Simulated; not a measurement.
## Electronic structure of CH3ClF2OSSi (SMILES O[Si](F)(S)C(F)Cl) in real space

The calculation's input:

```
crystal:
  periodic: [false, false, false]
  atoms:
    - { symbol: O, position_ang: [0.9564, -1.8891, 0.0941] }
    - { symbol: Si, position_ang: [-0.0956, -0.5168, 0.108] }
    - { symbol: F, position_ang: [-1.5718, -1.0437, -0.3508] }
    - { symbol: S, position_ang: [-0.175, 0.0254, 2.1853] }
    - { symbol: C, position_ang: [0.4398, 0.9237, -0.9327] }
    - { symbol: F, position_ang: [0.5346, 0.5927, -2.2302] }
    - { symbol: Cl, position_ang: [-0.7052, 2.2687, -0.7766] }
    - { symbol: H, position_ang: [0.5321, -2.6342, 0.4189] }
    - { symbol: H, position_ang: [-1.2485, 0.9062, 2.0701] }
    - { symbol: H, position_ang: [1.4162, 1.3158, -0.5831] }
basis:
  gaussian: { orbitals: "6-31G" }
hamiltonian:
  xc: pbe
relax:
  f_tol: 0.015
  max_steps: 40
output:
  orbitals: {}
```

Launched as:

```sh
dft run input.yaml --threads 1 --pin off --max-ram 2048MiB --backend cpu --events-out ev --progress --plain --runs-dir out
```

The fields are those of the run's last geometry, not of the input's.

Level of theory: RKS PBE/6-31G.

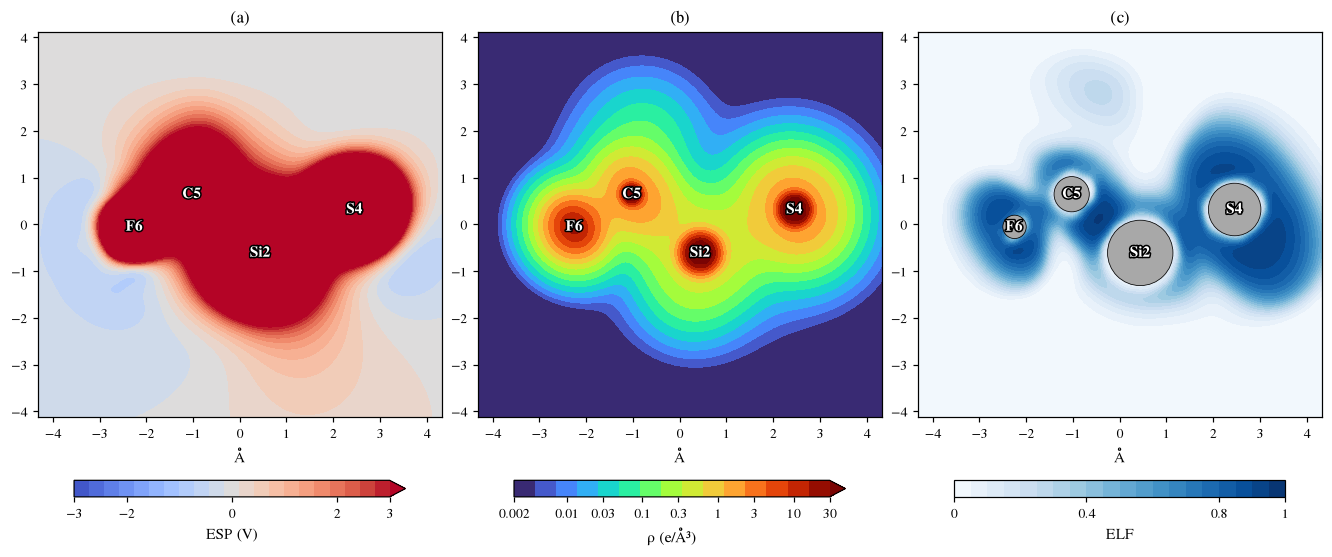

Figure 1. (a) electrostatic potential; (b) electron density; (c) ELF on the plane of atoms S4, Si2 and C5. Grey discs cover the atomic cores in the ELF map.

Question: What do the fields say about this system?

Answer: Atoms in the plane: Si, S, C and F. C–F (1.42 Å): ρ is about 1.7 e/Å³ halfway, with its minimum of 1.4 e/Å³ about 0.5 Å from C; the ELF peaks at about 0.80 between the atoms (a polar covalent bond). C–Si (1.93 Å): ρ is about 0.81 e/Å³ halfway; the ELF peaks at about 0.95 between the atoms (a covalent bond). Si–S (2.22 Å): ρ is about 0.61 e/Å³ halfway, with its minimum of 0.54 e/Å³ about 0.8 Å from Si; the ELF peaks at about 0.85 between the atoms; a covalent bond. The ELF also peaks beside F6 and S4, away from the bonds: lone-pair regions. In this plane, outside the dense part of the molecule, the potential is most negative (−0.8 V) near F6.

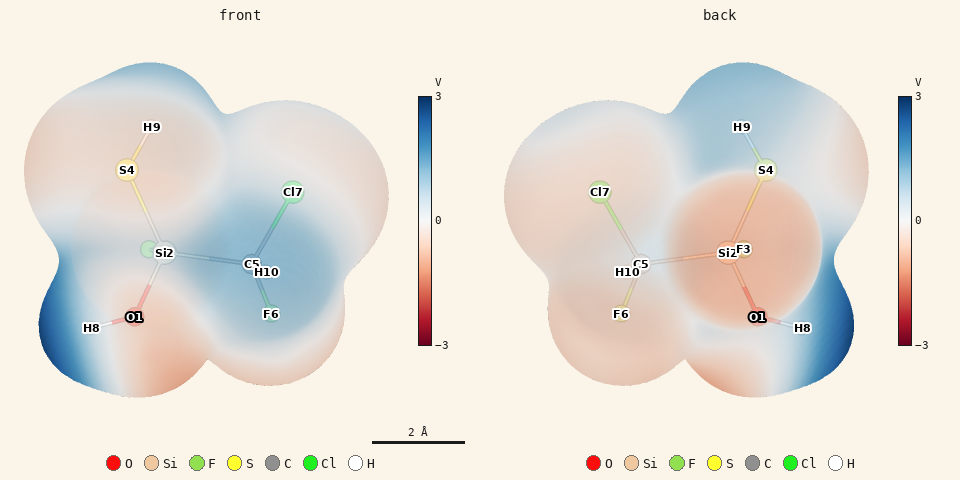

Figure 2. The molecular electrostatic potential painted on the density surface at 0.001 e/bohr³, seen from the front and from behind; the colour scale runs from red (negative) to blue (positive).

Question: Describe the electrostatic potential map.

Answer: The most negative region (about −1.0 V) lies over O1 and F3, the most positive (about +2.7 V) over H8. Cl7 shows a σ-hole: about +0.3 V at the tip opposite its bond, against about −0.2 V on its flanks.

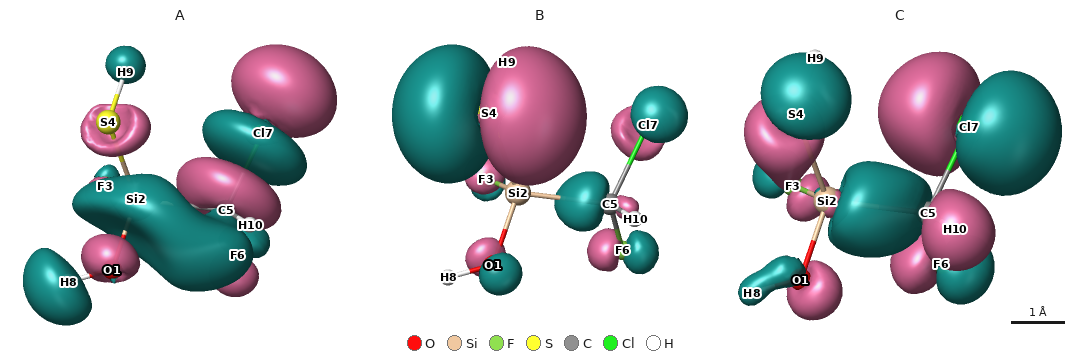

Figure 3. Three frontier orbitals at ±0.08 Å⁻³ᐟ² (teal and pink are the two phases), in no order.

Question: Which picture is the HOMO−1, the HOMO and the LUMO?

Answer: C is the HOMO−1 (−7.57 eV). It lies mainly on Cl7 (about 55 %), C5 (about 10 %), F6 (about 10 %), S4 (about 10 %) and Si2 (about 5 %). B is the HOMO (−6.96 eV). It lies mainly on S4 (about 80 %); largely a lone pair of S4. A is the LUMO (−2.11 eV). By Hirshfeld shares it lies mainly on Cl7 (about 35 %), C5 (about 30 %), Si2 (about 10 %) and O1 (about 5 %).

Question: What is the HOMO–LUMO gap?

Answer: 4.85 eV between the orbital energies.

Timing: the PBE/6-31G relaxation behind this (10 atoms in its input) took 67 s of wall time on one thread of Arm Neoverse V1, with a peak memory of 0.21 GiB. The host was shared, so the time is rough. The program was a development build.
